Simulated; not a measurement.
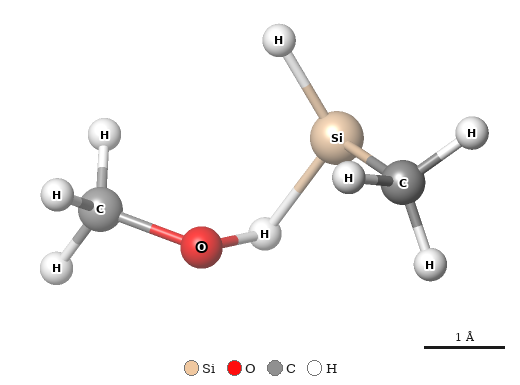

This is the input geometry for a constrained relaxation of C₂H₈OSi. A ball-and-stick model, seen at a tilt.

The reaction that was planned forms O2–H4 and breaks Si1–O2, Si1–H4 (atoms numbered from 1 in input order).

These are results of RKS PBE0-D4/def2-SVP, not measurements.

Input
```yaml
crystal:
  periodic: [false, false, false]
  atoms:
    - {symbol: Si, position_ang: [-1.061100, 0.633500, 0.358000]}
    - {symbol: O, position_ang: [0.435200, -0.956400, 0.372600]}
    - {symbol: C, position_ang: [1.607300, -0.779000, 1.099500]}
    - {symbol: H, position_ang: [-0.540700, -0.846900, 1.007700]}
    - {symbol: H, position_ang: [-0.130400, 1.780100, 0.464800]}
    - {symbol: C, position_ang: [-1.458300, 0.595100, -1.501200]}
    - {symbol: H, position_ang: [2.400100, -0.485400, 0.406900]}
    - {symbol: H, position_ang: [1.496800, 0.006200, 1.856000]}
    - {symbol: H, position_ang: [1.893900, -1.711800, 1.596600]}
    - {symbol: H, position_ang: [-1.910400, -0.350700, -1.789600]}
    - {symbol: H, position_ang: [-2.164200, 1.383300, -1.756200]}
    - {symbol: H, position_ang: [-0.568300, 0.732000, -2.115200]}
basis:
  gaussian: {orbitals: def2-SVP}
hamiltonian: {xc: pbe0, dispersion: d4}
relax: {f_tol: 0.04, max_steps: 150, escape_saddle: false, constraints: [{distance: [1, 3]}, {distance: [0, 1]}, {distance: [0, 3]}]}
```

Command:
```bash
dft run in.yaml --threads 4 --pin off --events-out ev --progress --plain --max-ram 9574MiB
```

Predict the outcome.

Answer. After 5 geometry steps the energy has fallen by 0.064 eV. The largest force component left free by the constraints goes from 0.74 to 0.038 eV/Å. H7 moves most after the best rigid fit: 0.29 Å. By element the largest moves are H 0.29 Å, O 0.09 Å, Si 0.08 Å, C 0.05 Å. Some distances before and after: Si1–H5 1.481 → 1.517 Å, O2–C3 1.391 → 1.413 Å, Si1–C6 1.902 → 1.891 Å, C3–H8 1.096 → 1.107 Å. Among the angles between lasting bonds that change: C3–O2–H4 114.1° → 109.0°, H4–Si1–C6 114.9° → 117.5°, Si1–C6–H11 110.5° → 108.4°.

Final geometry:

```xyz
12

Si   -1.0153    0.5835    0.3227
O     0.4463   -1.0381    0.3504
C     1.5899   -0.7444    1.1266
H    -0.5091   -0.8859    1.0075
H     0.0100    1.7015    0.3635
C    -1.4846    0.5775   -1.5087
H     2.3279   -0.2189    0.4974
H     1.3512   -0.0965    1.9914
H     2.0361   -1.6807    1.5027
H    -2.1509   -0.2561   -1.7694
H    -2.0128    1.5194   -1.7355
H    -0.5888    0.5389   -2.1487
```

The end point in the same view:

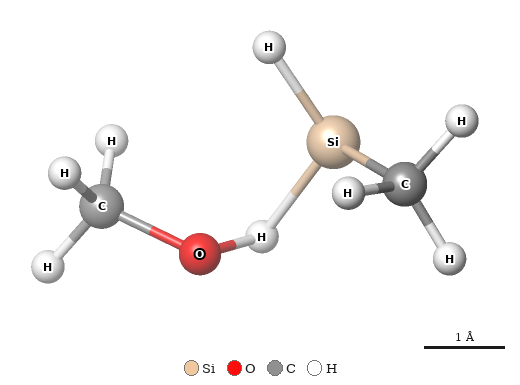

Run time: the PBE0-D4/def2-SVP run behind this (12 atoms in its input) took 9 s of wall time on 4 threads of Arm Neoverse V1. The host was shared, so the time is rough. The program was a development build.
